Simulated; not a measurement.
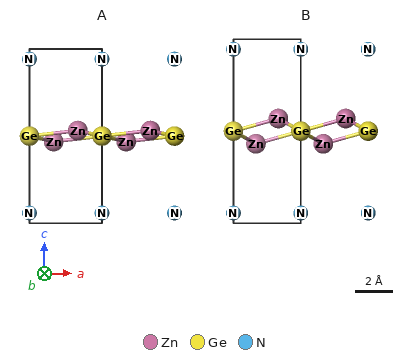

Two geometries of a crystal of Zn2GeN2 (a generated structure, set up in P-3m1) (coarse preliminary run), drawn at one scale. One is the start of a relaxation, the other its converged end. The picture is a ball-and-stick view of the cell of the calculation, repeated 2 × 1 × 1 with one cell outlined, seen along the b axis.

These are results of an electronic-structure code, DFT PBE, scalar-relativistic, plane waves, PAW, not measurements. Settings: plane-wave cutoff 420 eV; k-point mesh 6 × 6 × 2; occupations gaussian; smearing width 0.1 eV; no spin polarisation; cell and atoms relaxed; force threshold 0.04 eV/Å; at most 70 steps.

### Which of the two is the end point?

Structure B is the relaxed one. The largest moves relative to the cell, 0.37 Å, are those of Zn atoms. Largest moves by element: Zn 0.37 Å, N 0.03 Å. Ge stays in place. The drawn cell changes as follows: a = b 4.566 → 4.240 Å (−7.1 %), c 9.491 → 10.027 Å (+5.7 %); the volume changes by −8.9 %. Near-neighbour distances that change, for instance: Ge–Zn 2.653 → 2.543 Å. Among the angles between lasting bonds that change: Zn–Ge–Zn 118.8° → 113.0°, Zn–Ge–Zn 61.2° → 67.0°, Ge–Zn–Ge 118.8° → 113.0°. The space group stays P-3m1 (No. 164). Over 5 accepted moves (7 points after the start) the energy falls by 0.243 eV per cell of the calculation. The largest force component goes from 0.033 to 0.027 eV/Å. The pressure goes from −0.93 to 0.04 GPa. The line search rejected the trial step at point 4 of the run, counted from 0. At 1 point the geometry stayed and the basis and grid were re-selected for the new cell (energy shift of 4.3 meV per cell of the calculation at most each time). The run took 87 s on 1 thread of Intel(R) Xeon(R) Processor @ 2.50GHz (Skylake/Cascade Lake), on a shared host, peak memory 0.47 GiB.

Limits of the set-up: without a dispersion correction the spacing of layers or molecules that only dispersion holds together is unreliable.
